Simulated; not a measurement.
```xyz
14

Si   -0.9332   -0.1055    1.0397
O     0.7189   -0.5191    0.7676
C     1.0778   -1.8360    0.4554
H    -0.9803    1.3417    1.3655
H    -1.4504   -0.8854    2.2070
H    -1.7618   -0.4498   -0.1541
H     0.5404    1.0227   -0.8894
C    -0.0516    1.8059   -1.3494
H     2.1524   -1.8640    0.2182
H     0.5299   -2.2263   -0.4237
H     0.9046   -2.5290    1.2990
H    -1.1152    1.5446   -1.3590
H     0.0851    2.7412   -0.7931
H     0.2836    1.9588   -2.3836
```

Not at a stationary point (largest force 1.4 eV/Å).

All numbers below come from RKS PBE0-D4/def2-SVP.

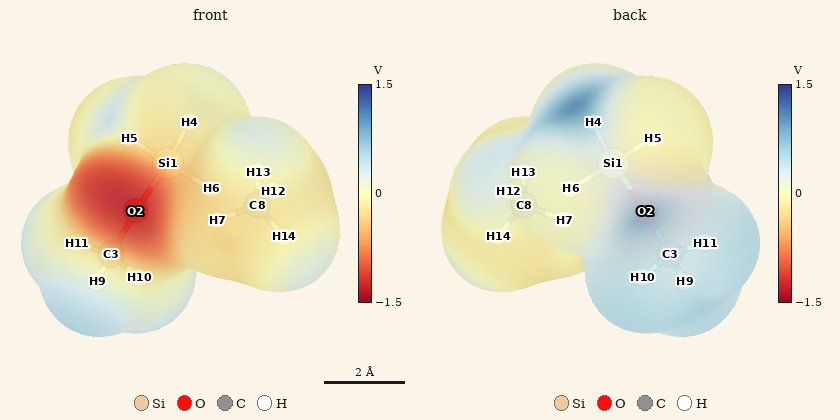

CH6OSi···CH4. The electrostatic potential painted on the density surface at 0.001 e/bohr³, seen from the front and from behind; red is negative and blue positive.

Question: Which sites attract a positive test charge, and which a negative one?

Answer: A positive charge is drawn to the negative regions and a negative charge to the positive ones. The most negative region (about −1.3 V) lies over O2, the most positive (about +0.9 V) over Si1. O2 is a likely acceptor of a hydrogen bond.

The PBE0-D4/def2-SVP relaxation behind this (14 atoms in its input) took 28 s on 2 threads of Arm Neoverse V1, with a peak memory of 0.23 GiB. Command: `dft run input.yaml --threads 2 --pin off --max-ram 3072MiB --backend cpu --events-out ev --progress --plain --runs-dir out`. The host was shared, so the time is rough. The program was a development build.
